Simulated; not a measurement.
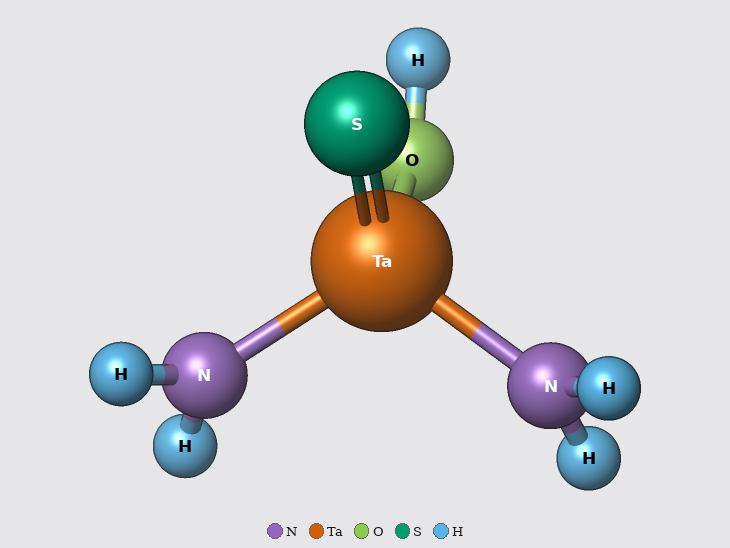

Ball-and-stick drawing of a structure.

The species is neutral and a spin singlet.

Describe the molecule.

It has 10 atoms: 5 hydrogen, 2 nitrogen, 1 oxygen, 1 sulfur and 1 tantalum (H₅N₂OSTa). Its SMILES string is `[NH2][Ta]([NH2])([OH])=[S]`. This geometry has Cs symmetry. Coordination: 2 N trigonal planar; 1 Ta tetrahedral; 1 O bent.

The parts below concern this one geometry. Atoms keep their numbers from picture to picture. The geometry was computed by an optimisation with PBE0-D4/def2-TZVP.

## Geometry

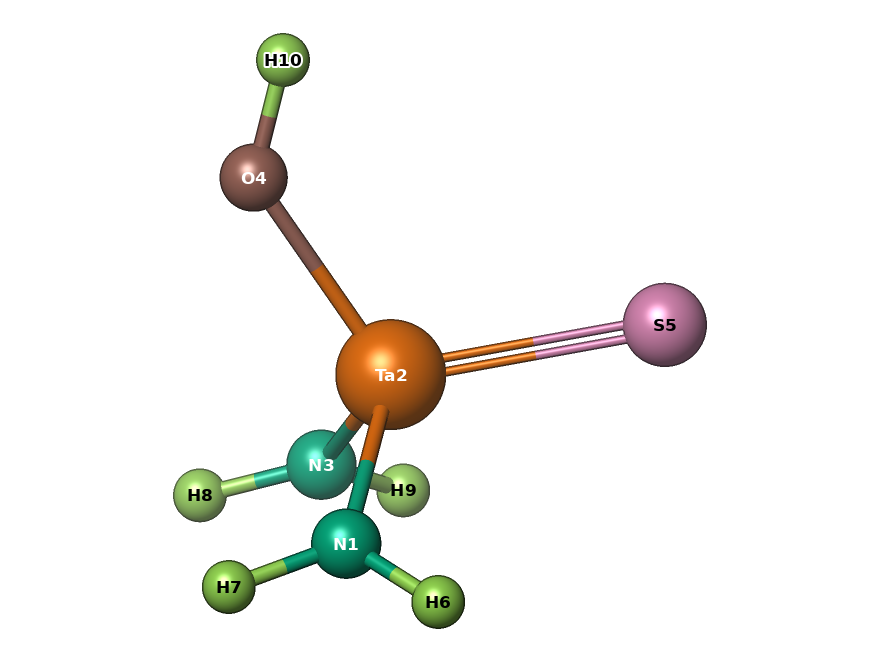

Estimate the angles N1–Ta2–N3, N1–Ta2–O4, N1–Ta2–S5, O4–Ta2–S5, Ta2–N1–H7, Ta2–N1–H6, Ta2–O4–H10.

```csv
angle,degrees
N1–Ta2–N3,111.3
N1–Ta2–O4,107.5
N1–Ta2–S5,108.1
O4–Ta2–S5,114.4
Ta2–N1–H7,125.0
Ta2–N1–H6,124.6
Ta2–O4–H10,132.0
```

## Levels of theory compared

Program: an electronic-structure code.

Tabulate HOMO energy (eV), vertical IP (eV), dipole (D) at these levels: B3LYP-D4/def2-TZVPP; PBE-D4/def2-TZVPP; r2SCAN-D4/def2-TZVPP; ωB97M-V/def2-TZVPP.

```csv
level,HOMO energy (eV),vertical IP (eV),dipole (D)
B3LYP-D4/def2-TZVPP,−6.99,9.19,3.31
PBE-D4/def2-TZVPP,−6.07,8.81,3.26
r2SCAN-D4/def2-TZVPP,−6.35,8.99,3.43
ωB97M-V/def2-TZVPP,−9.37,9.25,3.45
```

## Vibrations

Harmonic vibrations computed with RKS PBE0-D4/def2-TZVP, core potentials on Ta at a stationary point of the same level.

Question: How many vibrational modes are there, and where do they lie?

Answer: 24 modes: 116, 151, 157, 188, 197, 222, 278, 324, 428, 456, 501, 521, 567, 611, 668, 684, 710, 1539, 1543, 3576, 3578, 3675, 3675, 3937 cm⁻¹.

## Charges

The questions are on Mulliken charges. Level of theory: RKS B3LYP-D4/def2-TZVPP, core potentials on Ta.

Give the Mulliken charges atom by atom.

| atom | value (e) |
| --- | --- |
| N1 | −0.42 |
| Ta2 | 0.76 |
| N3 | −0.42 |
| O4 | −0.41 |
| S5 | −0.32 |
| H6 | 0.16 |
| H7 | 0.14 |
| H8 | 0.14 |
| H9 | 0.16 |
| H10 | 0.20 |

Mulliken values depend strongly on the basis set and can even reverse the polarity of a bond.

Timing: 10 timed runs behind this (inputs of 10 atoms) took 4.8 s to 2.3 min of wall time each (median 46 s), on 2 threads of AMD EPYC 7R13, plus one NVIDIA H100 GPU for 2 of the runs. Among them: PBE-D4/def2-TZVPP single point, 4.8 s on 2 threads; B3LYP-D4/def2-TZVPP single point, 9.5 s on 2 threads; wB97M-V/def2-TZVPP single point, 22 s on 2 threads; PBE-D4/def2-TZVPP, 71 s on 2 threads; B3LYP-D4/def2-TZVPP, 2 min on 2 threads; r2SCAN-D4/def2-TZVPP, 2.3 min on 2 threads. The times give a sense of scale, and aren't a controlled comparison. The hosts and some GPUs were shared, and the program was a development build.
